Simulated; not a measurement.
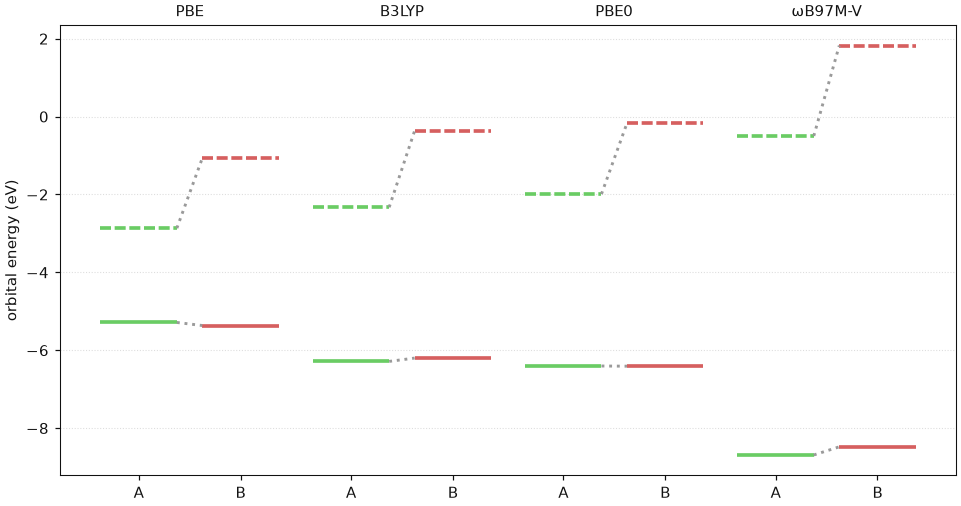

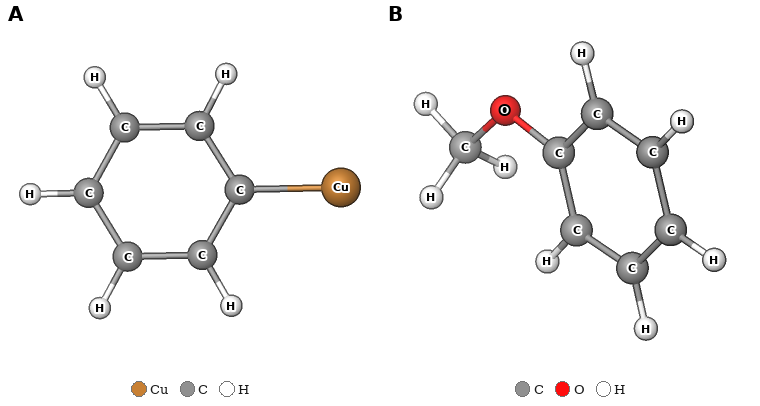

One change: A, C₆H₅Cu (SMILES [Cu][c]1ccccc1), becomes B, C₇H₈O (SMILES COc1ccccc1). Cu on C is replaced by CH₃O (bound through O). HOMO (solid) and LUMO (dashed) computed in def2-TZVPP at PBE0-D4/def2-TZVP geometries, both minima by their frequencies, gas phase. Empty levels above zero depend strongly on the basis.

Q: What does the change do to HOMO and LUMO?

A: PBE: the HOMO falls by 0.08 eV, the LUMO rises by 1.80 eV, and the separation goes from 2.42 to 4.30 eV. B3LYP: the HOMO rises by 0.09 eV, the LUMO rises by 1.96 eV, and the separation goes from 3.96 to 5.84 eV. PBE0: the HOMO hardly moves, the LUMO rises by 1.82 eV, and the separation goes from 4.41 to 6.24 eV. ωB97M-V: the HOMO rises by 0.21 eV, the LUMO rises by 2.32 eV, and the separation goes from 8.19 to 10.30 eV.

Q: Do the functionals agree on the effect?

A: Not on every direction; the HOMO shift lies between −0.08 and 0.21 eV and the LUMO shift between 1.80 and 2.32 eV, while the separations themselves differ by up to 6.0 eV between functionals.

Caveats: one conformer of each flexible molecule.
